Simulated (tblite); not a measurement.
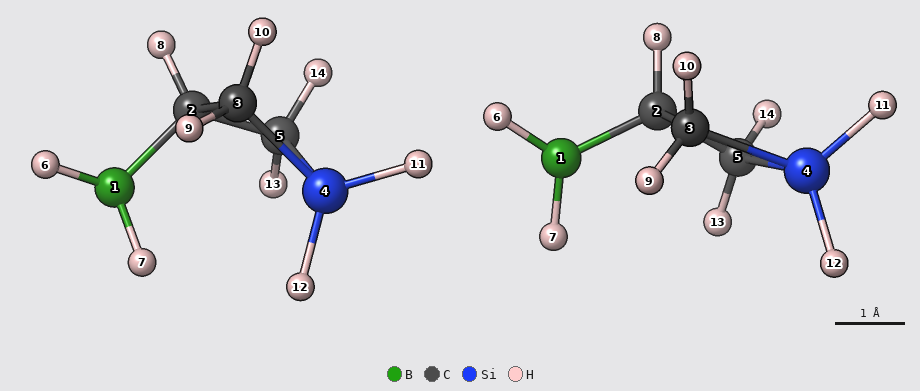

Two geometries of C$_{3}$H$_{9}$BSi, drawn at one scale. One is the start of a relaxation, the other its converged end. A ball-and-stick model, seen at a tilt.

Method: GFN2-xTB geometry optimisation, gas phase in tblite. 

Question: Which one is relaxed?

Answer: The right one is the relaxed one. Over 80 geometry steps the energy falls by 0.825 eV. The atom that moves furthest after the best rigid fit is H12 (1.16 Å). Largest moves by element: H 1.16 Å, B 0.47 Å, Si 0.43 Å, C 0.40 Å. Near-neighbour distances that change, for instance: C2–C3 1.509 → 1.571 Å, C2–C5 1.490 → 1.549 Å, C3–Si4 1.862 → 1.911 Å, Si4–C5 1.859 → 1.904 Å. Among the angles between lasting bonds that change: B1–C2–C3 108.1° → 99.8°, H9–C3–H10 114.3° → 107.2°, H11–Si4–H12 117.6° → 110.7°.

Time and hardware: the GFN2-xTB geometry optimisation behind this (14 atoms in its input) took 0.31 s on one thread of Arm Neoverse V2, with a peak memory of 0.18 GiB. The host was shared with other jobs, which can slow a run.
